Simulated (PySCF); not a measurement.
## Electronic structure of C₄H₆F₅O₂P in real space

Input file:

```
{"job": {"kind": "nmr", "xc": "PBE0", "basis": "pcSseg-1"}, "charge": 0, "multiplicity": 1}
C      2.554249    -0.530905     0.262672
C      1.074685    -0.713011     0.573365
P      0.173483     0.626960    -0.277748
O      0.272801     0.788530    -1.723572
O      0.582727     1.931971     0.539298
C     -1.642719     0.434178     0.251144
F     -2.236376     1.646599     0.195840
F     -1.772958    -0.010514     1.519994
C     -2.339950    -0.535104    -0.702703
F     -1.530938    -1.587467    -0.901565
F     -2.576480     0.027521    -1.877310
F     -3.492370    -1.010665    -0.235078
H      2.918860     0.402503     0.686163
H      3.133658    -1.351892     0.678135
H      2.707004    -0.503304    -0.814538
H      0.714271    -1.670557     0.197460
H      0.880223    -0.648179     1.643641
H      0.571071     2.709652    -0.026855
```

Command:

```sh
OMP_NUM_THREADS=1 python probes_run.py task.json out
```

Geometry: GFN2-xTB.

Theory: PBE0/pcSseg-1, SCF density, gas phase, non-relativistic in PySCF 2.14.0.

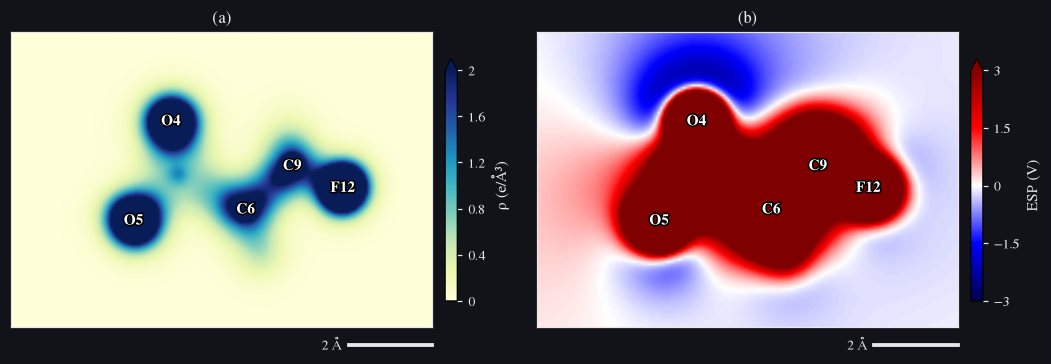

Figure 1. (a) electron density; (b) molecular electrostatic potential on the plane of atoms C6, C9 and F12.

Q: Interpret the plot.

A:
- The plane passes through O, C and F nuclei.
- C–F (1.33 Å): ρ is about 2.4 e/Å³ halfway.
- C–C (1.53 Å): the density is about 1.8 e/Å³ at the midpoint.
- In this plane, outside the dense part of the molecule, the potential is most negative (−2.1 V) near O4.

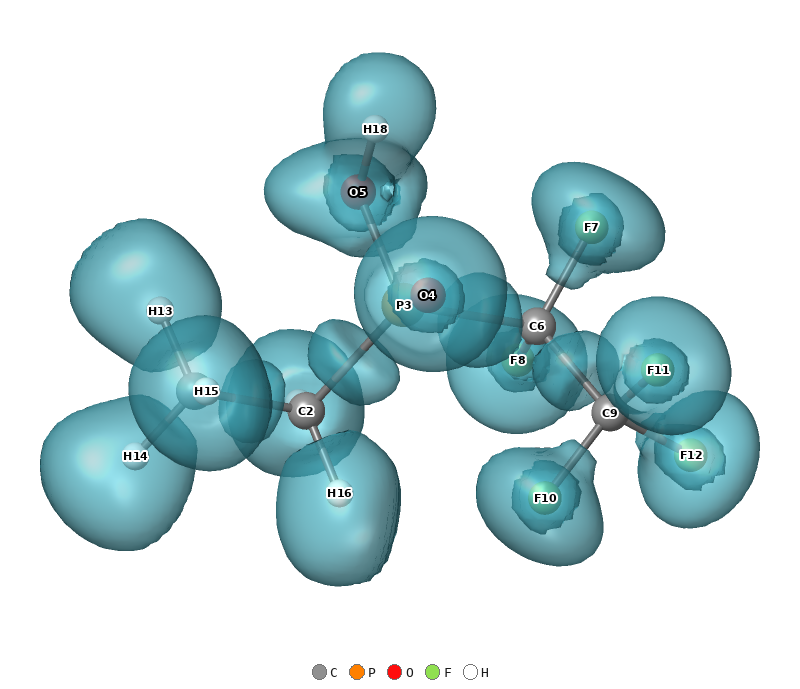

Figure 2. Isosurface of the electron localisation function at 0.75 (cyan), seen across its widest extent. Core shells and regions of very low density are left out.

Q: Where are the electrons localised?

A: At this value the surface marks out two regions between bonded C–C atoms (shared pairs), two regions between bonded C–P atoms (shared pairs), five regions around hydrogen nuclei, five regions on F in which the atom's valence shell and bonds are merged, one region wrapped around O (its lone pairs, merged into a ring or cap) and one joined region spread over several atoms (H, O), in which their bonds and any lone pairs are merged.


C–F (1.32 Å): the ELF peaks at about 0.85 between the atoms (a polar covalent bond). P–O (1.46 Å): the ELF peaks at about 0.80 between the atoms: a polar covalent bond.

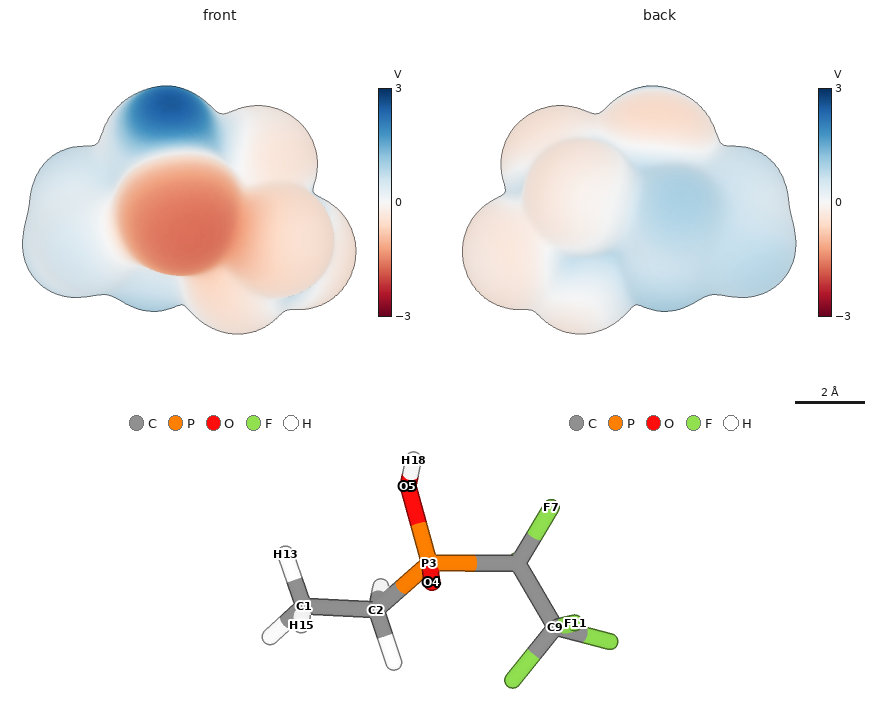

Figure 3. The molecular electrostatic potential painted on the density surface at 0.001 e/bohr³, seen from the front and from behind; the colour scale runs from red (negative) to blue (positive). The bare structure is drawn below in the same view.

Q: Describe the electrostatic potential map.

A: The most negative region (about −1.7 V) lies over O4, the most positive (about +2.4 V) over H18. O4 is a likely acceptor of a hydrogen bond.

Q: What dipole moment does the calculation give?

A: Its dipole moment is 3.03 D.

The PBE0/pcSseg-1 NMR shielding run behind this (18 atoms in its input) took 2 min of wall time on one thread of Arm Neoverse N1, with a peak memory of 1.1 GiB. The host was shared with other jobs, which can slow a run.
